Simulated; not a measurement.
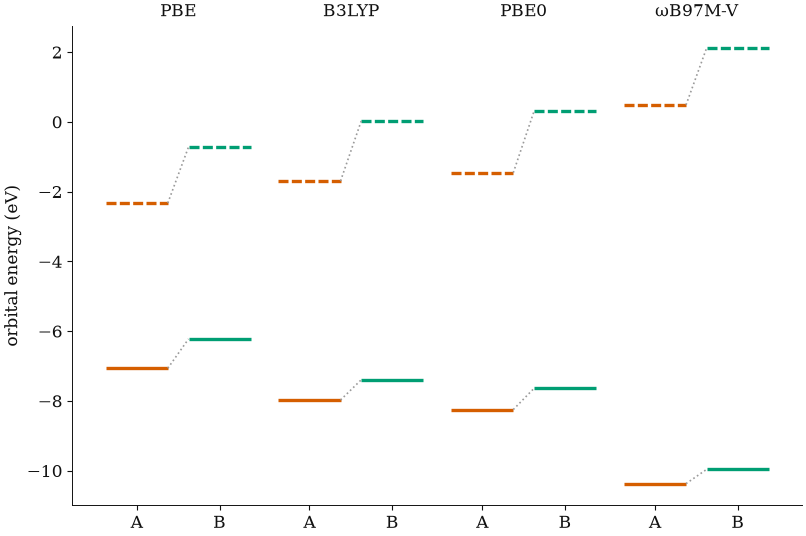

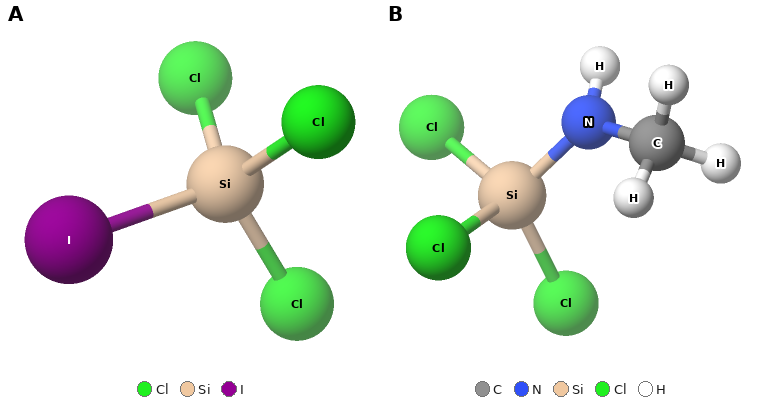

One change: A, SiICl₃ (SMILES Cl[Si](Cl)(Cl)I), becomes B, CH₄Cl₃NSi (SMILES CN[Si](Cl)(Cl)Cl). I on Si is replaced by CH₄N (bound through N). HOMO (solid) and LUMO (dashed) computed in def2-TZVPP at PBE0-D4/def2-TZVP geometries, both minima by their frequencies, gas phase. Empty levels above zero depend strongly on the basis.

What does the change do to HOMO and LUMO?

PBE: the HOMO rises by 0.84 eV, the LUMO rises by 1.61 eV, and the separation goes from 4.74 to 5.51 eV. B3LYP: the HOMO rises by 0.58 eV, the LUMO rises by 1.72 eV, and the separation goes from 6.28 to 7.42 eV. PBE0: the HOMO rises by 0.61 eV, the LUMO rises by 1.76 eV, and the separation goes from 6.79 to 7.95 eV. ωB97M-V: the HOMO rises by 0.41 eV, the LUMO rises by 1.64 eV, and the separation goes from 10.86 to 12.09 eV.

Do the functionals agree on the effect?

They agree on the direction for both levels; the HOMO shift lies between 0.41 and 0.84 eV and the LUMO shift between 1.61 and 1.76 eV, while the separations themselves differ by up to 6.6 eV between functionals.

Known limits of this run: core potentials past krypton; spin-orbit coupling is left out, and with I it can shift these values.
